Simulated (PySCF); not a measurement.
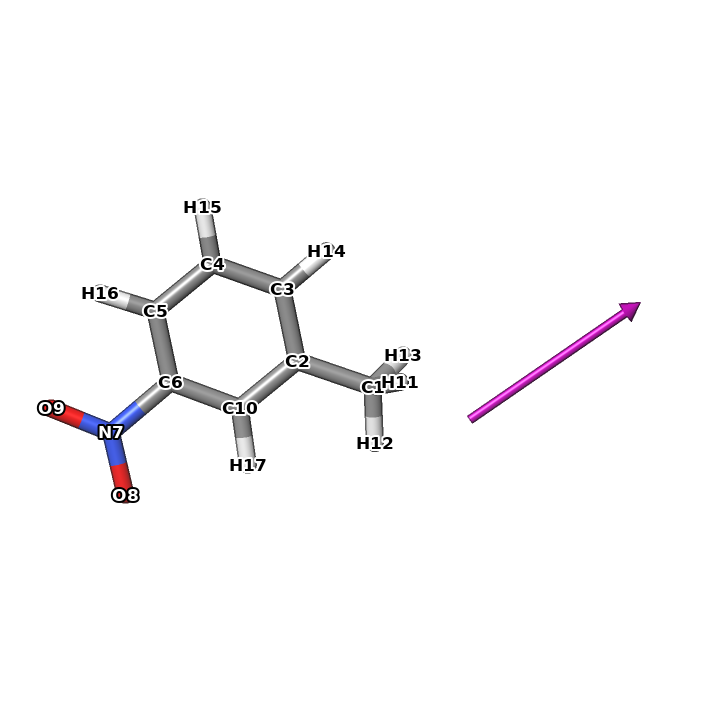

The arrow beside the molecule shows the direction of the dipole moment, from the negative to the positive end (its length means nothing). The geometry was computed by an optimisation with PBE0-D3(BJ)/def2-SVP. No frequency run is at hand to confirm it as a minimum. Level of theory: KT3/pcSseg-1, gas phase (PySCF 2.14.0).

How large is the dipole moment?

4.65 D; it points from the side of O9 to the side of H13, H14 (the outermost atoms at the two ends).

Cost: the KT3/pcSseg-1 NMR shielding run behind this (17 atoms in its input) needed 34 s (wall time) on one thread of AMD EPYC 9R45, with a peak memory of 1.1 GiB. The host was shared with other jobs, which can slow a run.
